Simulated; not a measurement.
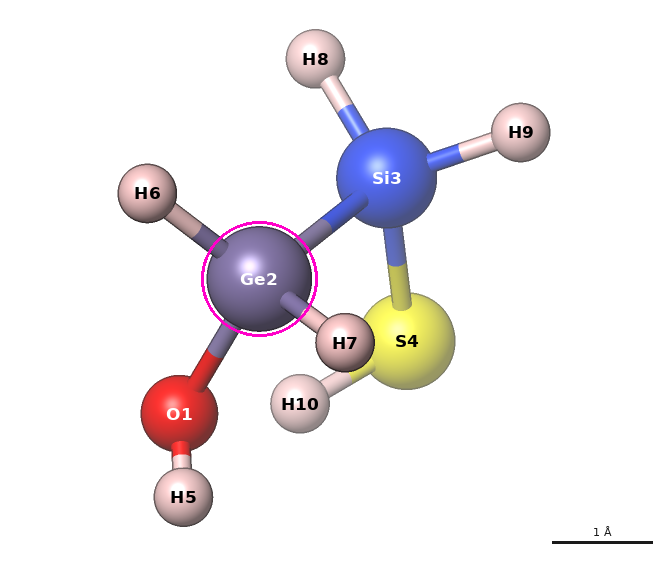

Orthographic view. Atoms fade into the background with distance from the viewer. The computed structure is the end point of a PBE-D4/def2-SVP optimisation. No frequency run is at hand to confirm it as a minimum.

**Name the neighbours of the circled atom.**

The circled atom is Ge2; it is bonded to O1, Si3, H6, H7.

**Of Ge2 and Si3, which is nearer the viewer?**

Ge2; the bond to Si3 points away from the viewer, so it looks shorter than its 2.41 Å.

**What is the shortest path along bonds from the circled atom to H10?**

Ge2–Si3–S4–H10, 3 bonds; through space the two are 2.87 Å apart.

**Which atom is nearest the viewer?**

H7, 2.2 Å in front of the mean position.

Cost: the run behind this (10 atoms in its input) took 28 s of wall time on 4 threads of AMD EPYC 7R43. The host was shared, and the program was a development build.
